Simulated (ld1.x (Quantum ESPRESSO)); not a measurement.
**No: pseudopotential generation**

Nobelium (No, Z = 102), core [Xe] 4f14 5d10, reference valence 5f14 6s2 6p6 7s2 7p0, valence charge 24. Level asked for: ultrasoft potential, PBEsol, scalar-relativistic, made with ld1.x (Quantum ESPRESSO) 7.5.

Outcome:

| quantity | value |
| --- | --- |
| outcome | ended with an error |
| hardware | 1 CPU thread, shared host |

What went wrong:

The generator stopped with the message “chargeps: negative rho”. In words: the spherical valence density built from the smooth waves and the augmentation charge turned negative at some radius.

Input:
```
 &input
   title='No', zed=102., rel=1, dft='PBESOL', iswitch=3,
   config='[Rn] 5f14 6d-2 7s2 7p0',
   nld=4, rlderiv=3.35, eminld=-7.0, emaxld=5.0, deld=0.02
 /
 &inputp
   pseudotype=3, tm=.true., lloc=-1, rcloc=1.10,
   nlcc=.false.,
   which_augfun='PSQ', rmatch_augfun_nc=.true.,
   file_pseudopw='No.UPF', file_wfcaegen='ae.wfc', file_wfcncgen='nc.wfc', file_beta='beta', file_chi='chi', file_wfcusgen='us.wfc'
 /
8
6S  1  0   2.00   0.00  1.55  1.85  0.0
7S  2  0   2.00   0.00  1.55  1.85  0.0
6P  2  1   6.00   0.00  2.75  3.10  0.0
7P  3  1   0.00   0.00  2.75  3.10  0.0
6D  3  2  -2.00   0.25  2.60  3.05  0.0
6D  3  2  -2.00   3.05  2.60  3.05  0.0
5F  4  3  14.00   0.00  1.15  1.35  0.0
5F  4  3   0.00   0.95  1.15  1.35  0.0
 &test
   configts(1)='5f14 6s2 6p6 7s2 7p0'
 /
```

Launched with:
```bash
ld1.x < No.in > No.out
```

Log:
```
     Program LD1 v.7.5
     --------------------------- All-electron run ----------------------------

     No
     scalar relativistic calculation

     atomic number is102.00
     dft =PBESOL   lsd =0 sic =0 latt =0  beta=0.20 tr2=1.0E-14
     Exchange-correlation= PBESOL
                           (   1   4  10   8   0   0   0)
     mesh =1299 r(mesh) =  99.48702 a.u. xmin = -7.00 dx = 0.01250
     1 Ry =  13.60569312 eV, c = 137.03599908

     n l     nl                  e(Ry)          e(Ha)          e(eV)
     1 0     1S 1( 2.00)    -11056.2472     -5528.1236   -150427.9059
     2 0     2S 1( 2.00)     -2153.9468     -1076.9734    -29305.9396
     2 1     2P 1( 6.00)     -1708.8573      -854.4286    -23250.1876
     3 0     3S 1( 2.00)      -560.7474      -280.3737     -7629.3573
     3 1     3P 1( 6.00)      -440.2179      -220.1090     -5989.4700
     4 0     4S 1( 2.00)      -150.8185       -75.4093     -2051.9909
     4 1     4P 1( 6.00)      -111.7026       -55.8513     -1519.7919
     3 2     3D 1(10.00)      -353.2778      -176.6389     -4806.5897
     5 0     5S 1( 2.00)       -34.8299       -17.4150      -473.8854
     5 1     5P 1( 6.00)       -22.2148       -11.1074      -302.2472
     4 2     4D 1(10.00)       -78.5760       -39.2880     -1069.0810
     6 0     6S 1( 2.00)        -4.7118        -2.3559       -64.1071
     5 2     5D 1(10.00)       -10.7635        -5.3817      -146.4447
     4 3     4F 1(14.00)       -45.4973       -22.7486      -619.0218
     6 1     6P 1( 6.00)        -1.8872        -0.9436       -25.6760
     5 3     5F 1(14.00)        -0.4266        -0.2133        -5.8046
     7 0     7S 1( 2.00)        -0.3055        -0.1527        -4.1562
     7 1     7P 1( 0.00)        -0.0552        -0.0276        -0.7506

     final scf error:  5.2E-15 reached in  40 iterations

     Etot =  -73168.115303 Ry,  -36584.057651 Ha, -995502.923195 eV

     Ekin =   91059.469088 Ry,   45529.734544 Ha, 1238927.192352 eV
     Encl = -189924.387042 Ry,  -94962.193521 Ha,-2584052.926668 eV
     Eh   =   26824.684156 Ry,   13412.342078 Ha,  364968.420751 eV
     Exc  =   -1127.881505 Ry,    -563.940752 Ha,  -15345.609630 eV

     normalization and overlap integrals

     s(1S/1S) =  1.000000  <r> =   0.0116  <r2> =    0.0002  r(max) =   0.0066
     s(2S/2S) =  1.000000  <r> =   0.0486  <r2> =    0.0028  r(max) =   0.0408
     s(2P/2P) =  1.000000  <r> =   0.0469  <r2> =    0.0027  r(max) =   0.0360
     s(3S/3S) =  1.000000  <r> =   0.1258  <r2> =    0.0182  r(max) =   0.1165
     s(3P/3P) =  1.000000  <r> =   0.1329  <r2> =    0.0205  r(max) =   0.1225
     s(4S/4S) =  1.000000  <r> =   0.2698  <r2> =    0.0822  r(max) =   0.2592
     s(4P/4P) =  1.000000  <r> =   0.2960  <r2> =    0.0995  r(max) =   0.2830
     s(3D/3D) =  1.000000  <r> =   0.1216  <r2> =    0.0173  r(max) =   0.1003
     s(5S/5S) =  1.000000  <r> =   0.5445  <r2> =    0.3315  r(max) =   0.5221
     s(5P/5P) =  1.000000  <r> =   0.6212  <r2> =    0.4331  r(max) =   0.5916
     s(4D/4D) =  1.000000  <r> =   0.3057  <r2> =    0.1074  r(max) =   0.2830
     s(6S/6S) =  1.000000  <r> =   1.2032  <r2> =    1.6204  r(max) =   1.0915
     s(5D/5D) =  1.000000  <r> =   0.7161  <r2> =    0.5825  r(max) =   0.6538
     s(4F/4F) =  1.000000  <r> =   0.2946  <r2> =    0.1006  r(max) =   0.2435
     s(6P/6P) =  1.000000  <r> =   1.5654  <r2> =    2.7782  r(max) =   1.3499
     s(5F/5F) =  1.000000  <r> =   1.0598  <r2> =    1.4110  r(max) =   0.7886
     s(7S/7S) =  1.000000  <r> =   3.7409  <r2> =   15.9952  r(max) =   3.1190
     s(7P/7P) =  1.000000  <r> =   6.3617  <r2> =   47.4997  r(max) =   4.9532

     ------------------------ End of All-electron run ------------------------

     --------------------- Generating US pseudopotential ---------------------

      Generating local potential from pseudized AE potential:
      Matching radius rcloc =   1.1000

      Local pseudo, rcloc= 1.105 Estimated cut-off energy=    20.76 Ry
      Wfc-us  6S rcutus= 1.868  Estimated cut-off energy=    15.81 Ry
      Wfc-us  7S rcutus= 1.868  Estimated cut-off energy=    31.29 Ry
      Wfc-us  6P rcutus= 3.080  Estimated cut-off energy=     9.33 Ry
      Wfc-us  7P rcutus= 3.080  Estimated cut-off energy=    17.46 Ry
      Wfc-us  6D rcutus= 3.080  Estimated cut-off energy=    12.66 Ry
      Wfc-us  6D rcutus= 3.080  Estimated cut-off energy=    11.83 Ry
      Wfc-us  5F rcutus= 1.350  Estimated cut-off energy=    87.20 Ry
      Wfc-us  5F rcutus= 1.350  Estimated cut-off energy=   100.44 Ry

     Q pseudized with Bessel functions
     Expected ecutrho=     460.7968 due to l1=  2   l2=  3

 %%%%%%%%%%%%%%%%%%%%%%%%%%%%%%%%%%%%%%%%%%%%%%%%%%%%%%%%%%%%%%%%%%%%%%%%%%%%%%
     Error in routine chargeps (1):
     negative rho
 %%%%%%%%%%%%%%%%%%%%%%%%%%%%%%%%%%%%%%%%%%%%%%%%%%%%%%%%%%%%%%%%%%%%%%%%%%%%%%

     stopping ...
```

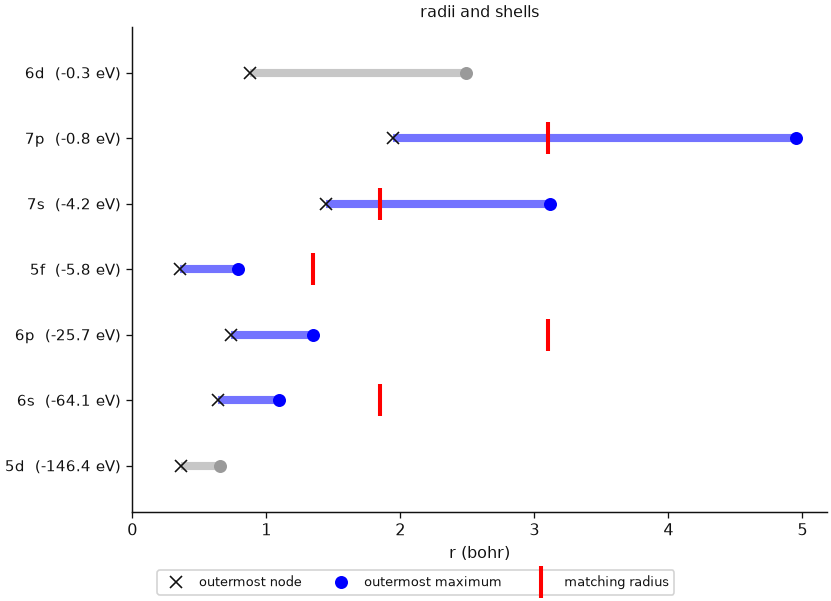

**Figure 1.** Outer shells of the all-electron reference atom: each bar runs from the outermost node (or the nucleus) to the outermost maximum of u(r); the tick is the radius chosen for the pseudo-wave. Shells without a tick have no pseudo-wave of their own. Levels, nodes and maxima are from ld1.x, scalar-relativistic.

- Radii against the shells: 6s: 1.85 bohr, outside the maximum; 6p: 3.10 bohr, outside the maximum; 5f: 1.35 bohr, outside the maximum; 7s: 1.85 bohr, between node and maximum; 7p: 3.10 bohr, between node and maximum.

Cost: the run behind this lasted 0.3 s of wall time on one thread (processor not recorded).
